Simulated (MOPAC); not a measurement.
## CH₄ClSi: frequency calculation (part 1 of 2)

The run: frequency calculation of CH₄ClSi, multiplicity 2. Method and program: PM6-D3H4X, unrestricted, dispersion D3H4X (MOPAC 23.2.5).

The geometry was optimised with PM6-D3H4X.

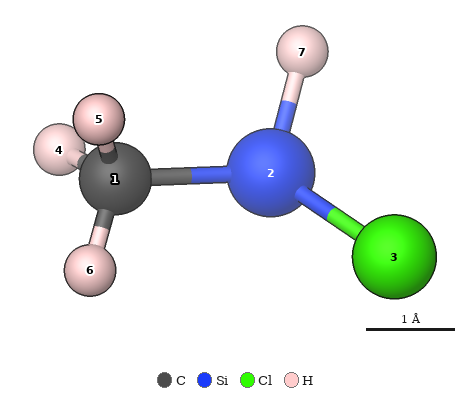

Figure 1. The input geometry (ball-and-stick view, seen at a tilt; atoms are numbered from 1 in the order of the input).

The input (run.mop):
```
PM6-D3H4X FORCE THERMO(200,600,200) UHF DOUBLET AUX(PRECISION=6) THREADS=1
CH4ClSi
C[SiH]Cl
C -0.636077 1 0.517451 1 -0.341607 1
Si 0.916004 1 -0.417018 1 0.022378 1
Cl 0.762450 1 -2.370449 1 0.604146 1
H -0.351818 1 1.453029 1 -0.894123 1
H -1.176301 1 0.798596 1 0.595649 1
H -1.321592 1 -0.087600 1 -0.985798 1
H 1.812798 1 0.399389 1 0.858517 1
```

Command:
```bash
mopac run.mop
```

Log:
```
MOPAC v23.2.5
PM6-D3H4X CALCULATION RESULTS

 *  PM6-D3H4   - CORRECT DISPERSION AND HYDROGEN BOND TERMS USING THE D3H4 METHOD
 *  DOUBLET    - SPIN STATE DEFINED AS A DOUBLET
 *  UHF        - UNRESTRICTED HARTREE-FOCK CALCULATION
 *  FORCE      - FORCE CALCULATION SPECIFIED
 *  THREADS=1  - MULTI-THREADING NOT USED
 *  AUX        - OUTPUT AUXILIARY INFORMATION
 *  THERMO     - THERMODYNAMIC QUANTITIES TO BE CALCULATED
PM6-D3H4X FORCE THERMO(200,600,200) UHF DOUBLET AUX(PRECISION=6) THREADS=1
 CH4ClSi
 C[SiH]Cl
   ATOM   CHEMICAL          X               Y               Z
  NUMBER   SYMBOL      (ANGSTROMS)     (ANGSTROMS)     (ANGSTROMS)

     1       C         -0.63607700  *   0.51745100  *  -0.34160700  *
     2      Si          0.91600400  *  -0.41701800  *   0.02237800  *
     3      Cl          0.76245000  *  -2.37044900  *   0.60414600  *
     4       H         -0.35181800  *   1.45302900  *  -0.89412300  *
     5       H         -1.17630100  *   0.79859600  *   0.59564900  *
     6       H         -1.32159200  *  -0.08760000  *  -0.98579800  *
     7       H          1.81279800  *   0.39938900  *   0.85851700  *

          CARTESIAN COORDINATES

    NO.       ATOM           X           Y           Z

     1         C         -0.6361      0.5175     -0.3416
     2        Si          0.9160     -0.4170      0.0224
     3        Cl          0.7625     -2.3704      0.6041
     4         H         -0.3518      1.4530     -0.8941
     5         H         -1.1763      0.7986      0.5956
     6         H         -1.3216     -0.0876     -0.9858
     7         H          1.8128      0.3994      0.8585

           Empirical Formula: C H4 Si Cl  =     7 atoms

      MOLECULAR POINT GROUP   :   C1

 DOUBLET STATE CALCULATION

          UHF CALCULATION, NO. OF ALPHA ELECTRONS =   10
                           NO. OF BETA  ELECTRONS =    9

          HEAT OF FORMATION =      -4.963974 KCALS/MOLE

          CARTESIAN COORDINATE DERIVATIVES

   NUMBER  ATOM         X            Y            Z

     1       C      0.005403     0.004367    -0.000158
     2      Si     -0.012511     0.006911     0.026211
     3      Cl      0.008231     0.005119    -0.007470
     4       H     -0.004220    -0.007175     0.007093
     5       H     -0.007560     0.014755    -0.003599
     6       H      0.002821    -0.015737    -0.010022
     7       H      0.007837    -0.008240    -0.012054

 DIPOLE           X         Y         Z       TOTAL
 POINT-CHG.    -0.575    -1.898    -0.050     1.984
 HYBRID        -1.152     0.631    -0.527     1.415
 SUM           -1.727    -1.267    -0.578     2.219

          GRADIENT NORM =   0.04612

          MOLECULAR WEIGHT =   79.58

          ROTATIONAL CONSTANTS IN CM(-1)

          A =    0.71968190   B =    0.12134676   C =    0.10713230

           PRINCIPAL MOMENTS OF INERTIA IN UNITS OF 10**(-40)*GRAM-CM**2

          A =       38.8960   B =      230.6840   C =      261.2914

          ORIENTATION OF MOLECULE IN FORCE CALCULATION

    NO.       ATOM         X         Y         Z

     1          C      -1.9243   -0.7879    0.0122
     2         Si      -0.0764   -0.7879    0.0122
     3         Cl       0.8971    1.0094    0.0122
     4          H      -2.2675   -1.8220    0.2847
     5          H      -2.3356   -0.5211   -0.9923
     6          H      -2.3210   -0.0654    0.7683
     7          H       0.4287   -1.7547   -0.9777

    FIRST DERIVATIVES WILL BE USED IN THE CALCULATION OF SECOND DERIVATIVES

          ESTIMATED TIME TO COMPLETE CALCULATION =        0.49 SECONDS

    FOR POINT-GROUP C1   THERE ARE   1 UNIQUE SYMMETRY FUNCTIONS.

 STEP:   1 TIME =     0.01 SECS, INTEGRAL =      0.01 TIME LEFT: 172799.98
 STEP:   2 TIME =     0.01 SECS, INTEGRAL =      0.02 TIME LEFT: 172799.97
 STEP:   3 TIME =     0.01 SECS, INTEGRAL =      0.02 TIME LEFT: 172799.96
 STEP:   4 TIME =     0.01 SECS, INTEGRAL =      0.03 TIME LEFT: 172799.96
 STEP:   5 TIME =     0.01 SECS, INTEGRAL =      0.04 TIME LEFT: 172799.95
 STEP:   6 TIME =     0.01 SECS, INTEGRAL =      0.05 TIME LEFT: 172799.94
 STEP:   7 TIME =     0.01 SECS, INTEGRAL =      0.05 TIME LEFT: 172799.93
 STEP:   8 TIME =     0.01 SECS, INTEGRAL =      0.06 TIME LEFT: 172799.93
 STEP:   9 TIME =     0.01 SECS, INTEGRAL =      0.07 TIME LEFT: 172799.92
 STEP:  10 TIME =     0.01 SECS, INTEGRAL =      0.08 TIME LEFT: 172799.91
 STEP:  11 TIME =     0.01 SECS, INTEGRAL =      0.09 TIME LEFT: 172799.90
 STEP:  12 TIME =     0.01 SECS, INTEGRAL =      0.09 TIME LEFT: 172799.89
 STEP:  13 TIME =     0.01 SECS, INTEGRAL =      0.10 TIME LEFT: 172799.89
 STEP:  14 TIME =     0.00 SECS, INTEGRAL =      0.11 TIME LEFT: 172799.88
 STEP:  15 TIME =     0.01 SECS, INTEGRAL =      0.11 TIME LEFT: 172799.88
 STEP:  16 TIME =     0.01 SECS, INTEGRAL =      0.12 TIME LEFT: 172799.87
 STEP:  17 TIME =     0.00 SECS, INTEGRAL =      0.12 TIME LEFT: 172799.86
 STEP:  18 TIME =     0.00 SECS, INTEGRAL =      0.13 TIME LEFT: 172799.86
 STEP:  19 TIME =     0.00 SECS, INTEGRAL =      0.13 TIME LEFT: 172799.86
 STEP:  20 TIME =     0.01 SECS, INTEGRAL =      0.14 TIME LEFT: 172799.85
 STEP:  21 TIME =     0.01 SECS, INTEGRAL =      0.15 TIME LEFT: 172799.84

(To convert to Hartree/Bohr^2, multiply by (10^(-21) x N x a0^2)/(4.184 x 627.51) =  0.0642)

           FORCE MATRIX IN MILLIDYNES/ANGSTROM

                  C  1      Si  2      Cl  3       H  4       H  5       H  6
 ------------------------------------------------------------------------------
     C    1   9.483283
    Si    2   2.882379   5.837982
    Cl    3   0.164936   1.832879   2.049796
     H    4   3.337129   0.411075   0.021637   4.109688
     H    5   3.387462   0.437423   0.028811   0.552642   4.157957
     H    6   3.404498   0.409456   0.026274   0.549441   0.556700   4.169748
     H    7   0.264842   2.480366   0.190527   0.012769   0.028222   0.042899

                  H  7
 ------------------
     H    7   2.502501

          HEAT OF FORMATION =      -4.963974 KCALS/MOLE

          ZERO POINT ENERGY      25.549 KCAL/MOL

           NORMAL COORDINATE ANALYSIS (Total motion = 1 Angstrom)

   Root No.       1         2         3         4         5         6         7         8

                 1 A       2 A       3 A       4 A       5 A       6 A       7 A       8 A

                  89.3     138.6     361.2     467.0     570.6     607.5     769.3     792.1

           1    0.0063    0.0521    0.0311   -0.0413    0.0048    0.0118   -0.0399    0.1574
           2    0.0158    0.1180    0.0133   -0.0165   -0.0097    0.0586    0.0321    0.0014
           3   -0.0114    0.0047    0.0062   -0.0047   -0.0284   -0.0309    0.0461    0.0244
           4    0.0064    0.0512    0.0214   -0.0188   -0.0093   -0.0058    0.0070   -0.0998
           5   -0.0119   -0.0690    0.0666   -0.0567    0.0091   -0.0212   -0.0113   -0.0131
           6    0.0242   -0.0078   -0.0342   -0.0240    0.0074    0.0111   -0.0213   -0.0130
           7   -0.0083   -0.0625   -0.0307    0.0312   -0.0035   -0.0006    0.0002    0.0062
           8    0.0020    0.0014   -0.0464    0.0579   -0.0122    0.0038   -0.0021    0.0097
           9   -0.0140    0.0052    0.0103    0.0087   -0.0025   -0.0011    0.0006    0.0013
          10   -0.0352   -0.0872    0.1042   -0.0923   -0.0456    0.4336    0.0418    0.1583
          11   -0.0478    0.1940   -0.0138    0.0152    0.0331   -0.0963   -0.0139   -0.0210
          12   -0.3118    0.1071    0.0059    0.0391    0.0618    0.0300   -0.0130   -0.0035
          13    0.0382    0.0844   -0.0712   -0.1626   -0.2037   -0.2596    0.1192    0.3192
          14    0.3141    0.0776    0.0218    0.0196    0.0220   -0.0716   -0.0029    0.0172
          15    0.0537   -0.0201    0.0550    0.0622    0.0779    0.0632   -0.0365   -0.0581
          16    0.0136    0.1527    0.0656    0.1215    0.2591   -0.1003   -0.2974    0.1044
          17   -0.1804    0.2469   -0.0236    0.0199    0.0507   -0.0832   -0.0429    0.0114
          18    0.1810   -0.0632    0.0622    0.0568    0.0709    0.0370   -0.0395   -0.0024
          19    0.0213    0.0014    0.0134    0.0508    0.3156   -0.0325    0.4101    0.1060
          20   -0.0129   -0.0526   -0.3687   -0.3139    0.1839    0.0091    0.0641    0.0016
          21    0.0328   -0.0466    0.3942    0.2627    0.0092   -0.0325    0.1127    0.0884

   Root No.       9        10        11        12        13        14        15

                 9 A      10 A      11 A      12 A      13 A      14 A      15 A

                1279.0    1299.9    1311.3    2081.6    2641.2    2650.8    2812.4

           1   -0.0829    0.0089   -0.0073   -0.0026    0.0012   -0.0006   -0.0202
           2   -0.0084   -0.0233    0.0446   -0.0003   -0.0478   -0.0157    0.0019
           3   -0.0023   -0.0432   -0.0240    0.0001    0.0144   -0.0519    0.0003
           4    0.0056    0.0000    0.0009    0.0125   -0.0003    0.0000   -0.0021
           5    0.0007    0.0007   -0.0006   -0.0228   -0.0008   -0.0002   -0.0001
           6    0.0002    0.0008    0.0003   -0.0226    0.0002   -0.0007    0.0000
           7   -0.0001   -0.0000   -0.0001    0.0004    0.0000   -0.0000    0.0001
           8   -0.0003   -0.0001    0.0001    0.0005   -0.0000   -0.0000    0.0001
           9   -0.0000   -0.0000   -0.0001   -0.0001    0.0000   -0.0000   -0.0000
          10    0.2878    0.0017   -0.1103    0.0015    0.1667    0.0073    0.0798
          11   -0.0885    0.1038    0.0740   -0.0010    0.4559    0.0133    0.2817
          12    0.0633    0.4067    0.0926   -0.0008   -0.1183   -0.0420   -0.0739
          13    0.2793    0.0518    0.1132    0.0027   -0.0937    0.1734    0.1088
          14    0.0907    0.3004   -0.2944   -0.0000    0.0271   -0.1243   -0.0801
          15   -0.0982    0.0498   -0.1348   -0.0000   -0.2199    0.3892    0.3047
          16    0.2668   -0.1437    0.0659   -0.0009   -0.0775   -0.1724    0.1067
          17    0.0904   -0.1411   -0.2940   -0.0028    0.1089    0.3035   -0.2231
          18    0.0610    0.0401    0.3217   -0.0041    0.1593    0.2920   -0.2340
          19    0.0034   -0.0145   -0.0006   -0.3340   -0.0007   -0.0014    0.0014
          20   -0.0020   -0.0028   -0.0014    0.6255    0.0005    0.0006   -0.0007
          21   -0.0032   -0.0030    0.0011    0.6362    0.0006    0.0000   -0.0011

           MASS-WEIGHTED COORDINATE ANALYSIS (NORMAL COORDINATES)

   Root No.       1         2         3         4         5         6         7         8

                 1 A       2 A       3 A       4 A       5 A       6 A       7 A       8 A

                  89.3     138.6     361.2     467.0     570.6     607.5     769.3     792.1

           1    0.0393    0.2137    0.1367   -0.1971    0.0308    0.0671   -0.2267    0.6253
           2    0.0984    0.4842    0.0586   -0.0789   -0.0624    0.3339    0.1823    0.0055
           3   -0.0708    0.0191    0.0275   -0.0226   -0.1834   -0.1764    0.2622    0.0969
           4    0.0607    0.3212    0.1443   -0.1371   -0.0915   -0.0506    0.0609   -0.6061
           5   -0.1130   -0.4330    0.4483   -0.4135    0.0901   -0.1849   -0.0978   -0.0798
           6    0.2304   -0.0488   -0.2301   -0.1751    0.0728    0.0970   -0.1853   -0.0788
           7   -0.0885   -0.4406   -0.2321    0.2560   -0.0390   -0.0055    0.0018    0.0420
           8    0.0211    0.0102   -0.3505    0.4744   -0.1351    0.0376   -0.0202    0.0661
           9   -0.1504    0.0368    0.0776    0.0709   -0.0273   -0.0109    0.0057    0.0090
          10   -0.0635   -0.1037    0.1328   -0.1276   -0.0852    0.7161    0.0689    0.1821
          11   -0.0862    0.2306   -0.0175    0.0210    0.0619   -0.1590   -0.0229   -0.0242
          12   -0.5631    0.1273    0.0075    0.0541    0.1156    0.0496   -0.0215   -0.0040
          13    0.0689    0.1004   -0.0907   -0.2247   -0.3807   -0.4287    0.1962    0.3674
          14    0.5671    0.0922    0.0278    0.0270    0.0410   -0.1182   -0.0048    0.0198
          15    0.0970   -0.0239    0.0702    0.0859    0.1455    0.1044   -0.0600   -0.0669
          16    0.0246    0.1815    0.0836    0.1679    0.4842   -0.1656   -0.4898    0.1202
          17   -0.3258    0.2934   -0.0301    0.0275    0.0947   -0.1374   -0.0707    0.0131
          18    0.3268   -0.0752    0.0793    0.0785    0.1325    0.0611   -0.0651   -0.0027
          19    0.0385    0.0016    0.0171    0.0702    0.5897   -0.0536    0.6753    0.1220
          20   -0.0232   -0.0625   -0.4699   -0.4338    0.3436    0.0151    0.1056    0.0019
          21    0.0593   -0.0553    0.5024    0.3631    0.0171   -0.0536    0.1856    0.1017

   Root No.       9        10        11        12        13        14        15

                 9 A      10 A      11 A      12 A      13 A      14 A      15 A

                1279.0    1299.9    1311.3    2081.6    2641.2    2650.8    2812.4
```

The MOPAC run behind this (7 atoms in its input) took 0.2 s of wall time on one thread of Arm Neoverse V2. The host was shared, so the time is rough.
